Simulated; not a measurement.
# Molecular dynamics, with input and output: GeH2F2 (part 1 of 2)

- system: GeH2F2
- method: RKS PBE0-D4/def2-mTZVP

It belongs to a series of runs on one base structure; here: dynamics from the start. Figures and captions count atoms from 1; the log counts them from 0 in places.

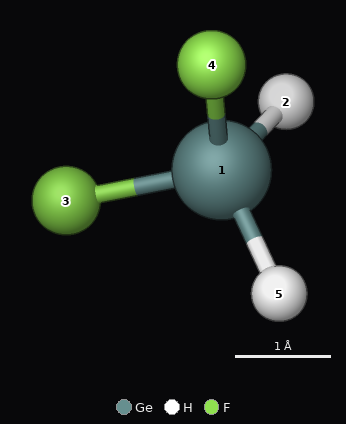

Fig. 1: The structure as given in the input (ball-and-stick view, seen at a tilt; atoms are numbered from 1 in the order of the input). Sticks mark near contacts. Bond lengths as drawn: F–Ge 1.73 Å and Ge–H 1.53 Å.

## Input
```yaml
crystal:
  periodic: [false, false, false]
  atoms:
    - { symbol: Ge, position_ang: [-0.032657, -0.05712, 0.046953] }
    - { symbol: H, position_ang: [0.03161, 0.05453, 1.568897] }
    - { symbol: F, position_ang: [1.585092, -0.00077, -0.559227] }
    - { symbol: F, position_ang: [-0.79264, 1.371985, -0.559527] }
    - { symbol: H, position_ang: [-0.728504, -1.262525, -0.582096] }
basis:
  gaussian: { orbitals: def2-mTZVP }
hamiltonian:
  xc: pbe0
  dispersion: d4
md:
  timestep: 0.25
  n_steps: 100
  ensemble: nve
  temperature: 300.0
  initial_velocities: maxwell_boltzmann
  seed: 706072
```

Run as:
```bash
dft run input.yaml --threads 1 --pin off --max-ram 2048MiB --backend cpu --events-out ev --progress --plain --runs-dir out
```

## Log
```
Engine: dft, x86_64-unknown-linux-gnu
Functional definition: PBE0
  parameter a = 0.25
  parameter kappa = 0.804
  parameter beta = 0.06672455060314922
  exchange = (1 - a)*pbe_x(kappa = kappa, mu = beta*pi^2/3) + a*exact_x
  correlation = pbe_c(beta = beta)
765 factors; integrals over basis functions are off by at most 3.9e-4 eV
mean field evaluation 1: about -61972.9804 eV, gradient 4.9e1 eV
mean field evaluation 2: about -61966.2946 eV, gradient 8.6e1 eV
mean field evaluation 4: about -61976.1934 eV, gradient 1.6e0 eV
mean field evaluation 8: about -61976.2013 eV, gradient 2.2e-2 eV
mean field -61976.20130433 eV, -2277.5833889560 hartree, gradient 8.2e-6 eV, S^2 0.000000; 0 other end points of the search recorded, 0 dependent functions left out
the calculation of the forces begins
reference -61976.20132515 eV, -2277.5833897212 hartree; 26, 26 occupied and 54, 54 virtual orbitals, 765 factors
md step     0: t =     0.00 fs  T =   300.0 K  F+E_penalty+E_count = -61976.24982205 eV  E_kin = 0.116334 eV  conserved = -61976.13348806 eV  (26 SCF iters)
these checks for a lower state are left out or cut short: starts, cluster_reference, orbital_swaps, neighbouring_geometries, increment
765 factors; integrals over basis functions are off by at most 3.9e-4 eV
mean field evaluation 16: about -61976.1949 eV, gradient 2.1e-1 eV
mean field -61976.20077833 eV, -2277.5833696259 hartree, gradient 1.1e-5 eV, S^2 0.000000; 0 other end points of the search recorded, 0 dependent functions left out
the calculation of the forces begins
reference -61976.20079916 eV, -2277.5833703914 hartree; 26, 26 occupied and 54, 54 virtual orbitals, 765 factors
md step     1: t =     0.25 fs  T =   298.7 K  F+E_penalty+E_count = -61976.24929857 eV  E_kin = 0.115813 eV  conserved = -61976.13348554 eV  (23 SCF iters)
[... from here on the SCF iterations and repeated set-up lines of each step are left out, up to the last step ...]
md step     2: t =     0.50 fs  T =   294.6 K  F+E_penalty+E_count = -61976.24773644 eV  E_kin = 0.114256 eV  conserved = -61976.13348076 eV  (23 SCF iters)
md step     3: t =     0.75 fs  T =   288.1 K  F+E_penalty+E_count = -61976.24520578 eV  E_kin = 0.111732 eV  conserved = -61976.13347410 eV  (23 SCF iters)
md step     4: t =     1.00 fs  T =   279.4 K  F+E_penalty+E_count = -61976.24180777 eV  E_kin = 0.108342 eV  conserved = -61976.13346585 eV  (23 SCF iters)
md step     5: t =     1.25 fs  T =   268.7 K  F+E_penalty+E_count = -61976.23766953 eV  E_kin = 0.104213 eV  conserved = -61976.13345642 eV  (20 SCF iters)
md step     6: t =     1.50 fs  T =   256.6 K  F+E_penalty+E_count = -61976.23293821 eV  E_kin = 0.099492 eV  conserved = -61976.13344637 eV  (19 SCF iters)
md step     7: t =     1.75 fs  T =   243.3 K  F+E_penalty+E_count = -61976.22777389 eV  E_kin = 0.094338 eV  conserved = -61976.13343579 eV  (20 SCF iters)
md step     8: t =     2.00 fs  T =   229.3 K  F+E_penalty+E_count = -61976.22234381 eV  E_kin = 0.088919 eV  conserved = -61976.13342518 eV  (20 SCF iters)
md step     9: t =     2.25 fs  T =   215.1 K  F+E_penalty+E_count = -61976.21681544 eV  E_kin = 0.083400 eV  conserved = -61976.13341499 eV  (20 SCF iters)
md step    10: t =     2.50 fs  T =   201.0 K  F+E_penalty+E_count = -61976.21135019 eV  E_kin = 0.077945 eV  conserved = -61976.13340555 eV  (19 SCF iters)
md step    11: t =     2.75 fs  T =   187.5 K  F+E_penalty+E_count = -61976.20609786 eV  E_kin = 0.072701 eV  conserved = -61976.13339718 eV  (19 SCF iters)
md step    12: t =     3.00 fs  T =   174.8 K  F+E_penalty+E_count = -61976.20119160 eV  E_kin = 0.067801 eV  conserved = -61976.13339013 eV  (20 SCF iters)
md step    13: t =     3.25 fs  T =   163.4 K  F+E_penalty+E_count = -61976.19674367 eV  E_kin = 0.063359 eV  conserved = -61976.13338460 eV  (20 SCF iters)
md step    14: t =     3.50 fs  T =   153.3 K  F+E_penalty+E_count = -61976.19284226 eV  E_kin = 0.059462 eV  conserved = -61976.13338075 eV  (19 SCF iters)
md step    15: t =     3.75 fs  T =   144.9 K  F+E_penalty+E_count = -61976.18954913 eV  E_kin = 0.056171 eV  conserved = -61976.13337863 eV  (20 SCF iters)
md step    16: t =     4.00 fs  T =   138.0 K  F+E_penalty+E_count = -61976.18689847 eV  E_kin = 0.053520 eV  conserved = -61976.13337826 eV  (19 SCF iters)
md step    17: t =     4.25 fs  T =   132.9 K  F+E_penalty+E_count = -61976.18489661 eV  E_kin = 0.051517 eV  conserved = -61976.13337960 eV  (20 SCF iters)
md step    18: t =     4.50 fs  T =   129.3 K  F+E_penalty+E_count = -61976.18352279 eV  E_kin = 0.050140 eV  conserved = -61976.13338253 eV  (19 SCF iters)
md step    19: t =     4.75 fs  T =   127.2 K  F+E_penalty+E_count = -61976.18273081 eV  E_kin = 0.049344 eV  conserved = -61976.13338691 eV  (19 SCF iters)
md step    20: t =     5.00 fs  T =   126.5 K  F+E_penalty+E_count = -61976.18245158 eV  E_kin = 0.049059 eV  conserved = -61976.13339265 eV  (19 SCF iters)
md step    21: t =     5.25 fs  T =   126.9 K  F+E_penalty+E_count = -61976.18259585 eV  E_kin = 0.049197 eV  conserved = -61976.13339935 eV  (20 SCF iters)
md step    22: t =     5.50 fs  T =   128.0 K  F+E_penalty+E_count = -61976.18305840 eV  E_kin = 0.049652 eV  conserved = -61976.13340678 eV  (20 SCF iters)
md step    23: t =     5.75 fs  T =   129.7 K  F+E_penalty+E_count = -61976.18372194 eV  E_kin = 0.050307 eV  conserved = -61976.13341471 eV  (20 SCF iters)
md step    24: t =     6.00 fs  T =   131.6 K  F+E_penalty+E_count = -61976.18446164 eV  E_kin = 0.051039 eV  conserved = -61976.13342285 eV  (19 SCF iters)
md step    25: t =     6.25 fs  T =   133.4 K  F+E_penalty+E_count = -61976.18514980 eV  E_kin = 0.051719 eV  conserved = -61976.13343090 eV  (25 SCF iters)
md step    26: t =     6.50 fs  T =   134.7 K  F+E_penalty+E_count = -61976.18566082 eV  E_kin = 0.052222 eV  conserved = -61976.13343852 eV  (22 SCF iters)
md step    27: t =     6.75 fs  T =   135.2 K  F+E_penalty+E_count = -61976.18587616 eV  E_kin = 0.052431 eV  conserved = -61976.13344540 eV  (22 SCF iters)
md step    28: t =     7.00 fs  T =   134.7 K  F+E_penalty+E_count = -61976.18568927 eV  E_kin = 0.052238 eV  conserved = -61976.13345126 eV  (23 SCF iters)
md step    29: t =     7.25 fs  T =   132.9 K  F+E_penalty+E_count = -61976.18501048 eV  E_kin = 0.051555 eV  conserved = -61976.13345579 eV  (23 SCF iters)
md step    30: t =     7.50 fs  T =   129.7 K  F+E_penalty+E_count = -61976.18377162 eV  E_kin = 0.050313 eV  conserved = -61976.13345877 eV  (22 SCF iters)
md step    31: t =     7.75 fs  T =   125.0 K  F+E_penalty+E_count = -61976.18193013 eV  E_kin = 0.048470 eV  conserved = -61976.13345997 eV  (22 SCF iters)
md step    32: t =     8.00 fs  T =   118.7 K  F+E_penalty+E_count = -61976.17947265 eV  E_kin = 0.046013 eV  conserved = -61976.13345918 eV  (23 SCF iters)
md step    33: t =     8.25 fs  T =   110.8 K  F+E_penalty+E_count = -61976.17641779 eV  E_kin = 0.042962 eV  conserved = -61976.13345627 eV  (23 SCF iters)
md step    34: t =     8.50 fs  T =   101.5 K  F+E_penalty+E_count = -61976.17281774 eV  E_kin = 0.039366 eV  conserved = -61976.13345125 eV  (22 SCF iters)
md step    35: t =     8.75 fs  T =    91.1 K  F+E_penalty+E_count = -61976.16875844 eV  E_kin = 0.035314 eV  conserved = -61976.13344417 eV  (22 SCF iters)
md step    36: t =     9.00 fs  T =    79.7 K  F+E_penalty+E_count = -61976.16435820 eV  E_kin = 0.030923 eV  conserved = -61976.13343526 eV  (20 SCF iters)
md step    37: t =     9.25 fs  T =    67.9 K  F+E_penalty+E_count = -61976.15976445 eV  E_kin = 0.026340 eV  conserved = -61976.13342485 eV  (20 SCF iters)
md step    38: t =     9.50 fs  T =    56.1 K  F+E_penalty+E_count = -61976.15514847 eV  E_kin = 0.021735 eV  conserved = -61976.13341331 eV  (20 SCF iters)
md step    39: t =     9.75 fs  T =    44.6 K  F+E_penalty+E_count = -61976.15069844 eV  E_kin = 0.017297 eV  conserved = -61976.13340120 eV  (20 SCF iters)
md step    40: t =    10.00 fs  T =    34.1 K  F+E_penalty+E_count = -61976.14661059 eV  E_kin = 0.013221 eV  conserved = -61976.13338915 eV  (19 SCF iters)
md step    41: t =    10.25 fs  T =    25.0 K  F+E_penalty+E_count = -61976.14307916 eV  E_kin = 0.009701 eV  conserved = -61976.13337785 eV  (20 SCF iters)
md step    42: t =    10.50 fs  T =    17.8 K  F+E_penalty+E_count = -61976.14028559 eV  E_kin = 0.006918 eV  conserved = -61976.13336800 eV  (20 SCF iters)
md step    43: t =    10.75 fs  T =    13.0 K  F+E_penalty+E_count = -61976.13838773 eV  E_kin = 0.005028 eV  conserved = -61976.13336022 eV  (20 SCF iters)
md step    44: t =    11.00 fs  T =    10.7 K  F+E_penalty+E_count = -61976.13750984 eV  E_kin = 0.004155 eV  conserved = -61976.13335506 eV  (19 SCF iters)
md step    45: t =    11.25 fs  T =    11.3 K  F+E_penalty+E_count = -61976.13773414 eV  E_kin = 0.004381 eV  conserved = -61976.13335291 eV  (19 SCF iters)
md step    46: t =    11.50 fs  T =    14.8 K  F+E_penalty+E_count = -61976.13909479 eV  E_kin = 0.005741 eV  conserved = -61976.13335398 eV  (19 SCF iters)
md step    47: t =    11.75 fs  T =    21.2 K  F+E_penalty+E_count = -61976.14157473 eV  E_kin = 0.008216 eV  conserved = -61976.13335825 eV  (19 SCF iters)
md step    48: t =    12.00 fs  T =    30.3 K  F+E_penalty+E_count = -61976.14510580 eV  E_kin = 0.011740 eV  conserved = -61976.13336553 eV  (19 SCF iters)
md step    49: t =    12.25 fs  T =    41.8 K  F+E_penalty+E_count = -61976.14957210 eV  E_kin = 0.016197 eV  conserved = -61976.13337539 eV  (19 SCF iters)
md step    50: t =    12.50 fs  T =    55.3 K  F+E_penalty+E_count = -61976.15481648 eV  E_kin = 0.021429 eV  conserved = -61976.13338727 eV  (26 SCF iters)
md step    51: t =    12.75 fs  T =    70.3 K  F+E_penalty+E_count = -61976.16064944 eV  E_kin = 0.027249 eV  conserved = -61976.13340048 eV  (20 SCF iters)
md step    52: t =    13.00 fs  T =    86.2 K  F+E_penalty+E_count = -61976.16685996 eV  E_kin = 0.033446 eV  conserved = -61976.13341429 eV  (20 SCF iters)
md step    53: t =    13.25 fs  T =   102.6 K  F+E_penalty+E_count = -61976.17322719 eV  E_kin = 0.039799 eV  conserved = -61976.13342791 eV  (20 SCF iters)
md step    54: t =    13.50 fs  T =   118.9 K  F+E_penalty+E_count = -61976.17953236 eV  E_kin = 0.046092 eV  conserved = -61976.13344069 eV  (20 SCF iters)
md step    55: t =    13.75 fs  T =   134.4 K  F+E_penalty+E_count = -61976.18556988 eV  E_kin = 0.052118 eV  conserved = -61976.13345198 eV  (19 SCF iters)
md step    56: t =    14.00 fs  T =   148.8 K  F+E_penalty+E_count = -61976.19115714 eV  E_kin = 0.057696 eV  conserved = -61976.13346129 eV  (19 SCF iters)
md step    57: t =    14.25 fs  T =   161.6 K  F+E_penalty+E_count = -61976.19614250 eV  E_kin = 0.062674 eV  conserved = -61976.13346831 eV  (20 SCF iters)
md step    58: t =    14.50 fs  T =   172.6 K  F+E_penalty+E_count = -61976.20041079 eV  E_kin = 0.066938 eV  conserved = -61976.13347277 eV  (20 SCF iters)
md step    59: t =    14.75 fs  T =   181.6 K  F+E_penalty+E_count = -61976.20388692 eV  E_kin = 0.070412 eV  conserved = -61976.13347461 eV  (23 SCF iters)
md step    60: t =    15.00 fs  T =   188.4 K  F+E_penalty+E_count = -61976.20653680 eV  E_kin = 0.073063 eV  conserved = -61976.13347388 eV  (23 SCF iters)
md step    61: t =    15.25 fs  T =   193.1 K  F+E_penalty+E_count = -61976.20836638 eV  E_kin = 0.074896 eV  conserved = -61976.13347081 eV  (23 SCF iters)
md step    62: t =    15.50 fs  T =   195.9 K  F+E_penalty+E_count = -61976.20941877 eV  E_kin = 0.075953 eV  conserved = -61976.13346573 eV  (23 SCF iters)
md step    63: t =    15.75 fs  T =   196.8 K  F+E_penalty+E_count = -61976.20976973 eV  E_kin = 0.076311 eV  conserved = -61976.13345898 eV  (23 SCF iters)
md step    64: t =    16.00 fs  T =   196.2 K  F+E_penalty+E_count = -61976.20952210 eV  E_kin = 0.076071 eV  conserved = -61976.13345100 eV  (20 SCF iters)
md step    65: t =    16.25 fs  T =   194.3 K  F+E_penalty+E_count = -61976.20879938 eV  E_kin = 0.075357 eV  conserved = -61976.13344223 eV  (20 SCF iters)
md step    66: t =    16.50 fs  T =   191.6 K  F+E_penalty+E_count = -61976.20773882 eV  E_kin = 0.074306 eV  conserved = -61976.13343303 eV  (20 SCF iters)
md step    67: t =    16.75 fs  T =   188.4 K  F+E_penalty+E_count = -61976.20648447 eV  E_kin = 0.073061 eV  conserved = -61976.13342386 eV  (20 SCF iters)
md step    68: t =    17.00 fs  T =   185.1 K  F+E_penalty+E_count = -61976.20518031 eV  E_kin = 0.071765 eV  conserved = -61976.13341517 eV  (20 SCF iters)
md step    69: t =    17.25 fs  T =   181.9 K  F+E_penalty+E_count = -61976.20396374 eV  E_kin = 0.070556 eV  conserved = -61976.13340728 eV  (20 SCF iters)
md step    70: t =    17.50 fs  T =   179.4 K  F+E_penalty+E_count = -61976.20295997 eV  E_kin = 0.069559 eV  conserved = -61976.13340049 eV  (19 SCF iters)
md step    71: t =    17.75 fs  T =   177.6 K  F+E_penalty+E_count = -61976.20227707 eV  E_kin = 0.068882 eV  conserved = -61976.13339505 eV  (19 SCF iters)
md step    72: t =    18.00 fs  T =   176.9 K  F+E_penalty+E_count = -61976.20200204 eV  E_kin = 0.068611 eV  conserved = -61976.13339112 eV  (20 SCF iters)
md step    73: t =    18.25 fs  T =   177.4 K  F+E_penalty+E_count = -61976.20219794 eV  E_kin = 0.068809 eV  conserved = -61976.13338882 eV  (20 SCF iters)
md step    74: t =    18.50 fs  T =   179.3 K  F+E_penalty+E_count = -61976.20290216 eV  E_kin = 0.069514 eV  conserved = -61976.13338819 eV  (20 SCF iters)
md step    75: t =    18.75 fs  T =   182.4 K  F+E_penalty+E_count = -61976.20412568 eV  E_kin = 0.070736 eV  conserved = -61976.13338920 eV  (20 SCF iters)
md step    76: t =    19.00 fs  T =   186.9 K  F+E_penalty+E_count = -61976.20585341 eV  E_kin = 0.072462 eV  conserved = -61976.13339177 eV  (26 SCF iters)
md step    77: t =    19.25 fs  T =   192.5 K  F+E_penalty+E_count = -61976.20804544 eV  E_kin = 0.074650 eV  conserved = -61976.13339577 eV  (20 SCF iters)
md step    78: t =    19.50 fs  T =   199.2 K  F+E_penalty+E_count = -61976.21063910 eV  E_kin = 0.077238 eV  conserved = -61976.13340102 eV  (20 SCF iters)
md step    79: t =    19.75 fs  T =   206.7 K  F+E_penalty+E_count = -61976.21355154 eV  E_kin = 0.080144 eV  conserved = -61976.13340722 eV  (20 SCF iters)
md step    80: t =    20.00 fs  T =   214.7 K  F+E_penalty+E_count = -61976.21668340 eV  E_kin = 0.083269 eV  conserved = -61976.13341437 eV  (20 SCF iters)
md step    81: t =    20.25 fs  T =   223.1 K  F+E_penalty+E_count = -61976.21992162 eV  E_kin = 0.086500 eV  conserved = -61976.13342198 eV  (20 SCF iters)
md step    82: t =    20.50 fs  T =   231.4 K  F+E_penalty+E_count = -61976.22314432 eV  E_kin = 0.089714 eV  conserved = -61976.13343008 eV  (20 SCF iters)
md step    83: t =    20.75 fs  T =   239.3 K  F+E_penalty+E_count = -61976.22622384 eV  E_kin = 0.092786 eV  conserved = -61976.13343827 eV  (20 SCF iters)
md step    84: t =    21.00 fs  T =   246.5 K  F+E_penalty+E_count = -61976.22903147 eV  E_kin = 0.095585 eV  conserved = -61976.13344631 eV  (20 SCF iters)
md step    85: t =    21.25 fs  T =   252.7 K  F+E_penalty+E_count = -61976.23144144 eV  E_kin = 0.097987 eV  conserved = -61976.13345398 eV  (23 SCF iters)
md step    86: t =    21.50 fs  T =   257.6 K  F+E_penalty+E_count = -61976.23333479 eV  E_kin = 0.099874 eV  conserved = -61976.13346085 eV  (23 SCF iters)
md step    87: t =    21.75 fs  T =   260.8 K  F+E_penalty+E_count = -61976.23460396 eV  E_kin = 0.101137 eV  conserved = -61976.13346684 eV  (23 SCF iters)
md step    88: t =    22.00 fs  T =   262.2 K  F+E_penalty+E_count = -61976.23515625 eV  E_kin = 0.101685 eV  conserved = -61976.13347169 eV  (23 SCF iters)
md step    89: t =    22.25 fs  T =   261.6 K  F+E_penalty+E_count = -61976.23491783 eV  E_kin = 0.101443 eV  conserved = -61976.13347513 eV  (22 SCF iters)
md step    90: t =    22.50 fs  T =   258.8 K  F+E_penalty+E_count = -61976.23383736 eV  E_kin = 0.100360 eV  conserved = -61976.13347697 eV  (23 SCF iters)
md step    91: t =    22.75 fs  T =   253.8 K  F+E_penalty+E_count = -61976.23188918 eV  E_kin = 0.098412 eV  conserved = -61976.13347715 eV  (23 SCF iters)
```

The PBE0-D4/def2-mTZVP dynamics run behind this (5 atoms in its input) took 3.5 min of wall time on one thread of AMD EPYC 7R43 (Zen 3), with a peak memory of 0.16 GiB. The host was shared with other jobs. The program was a development build.
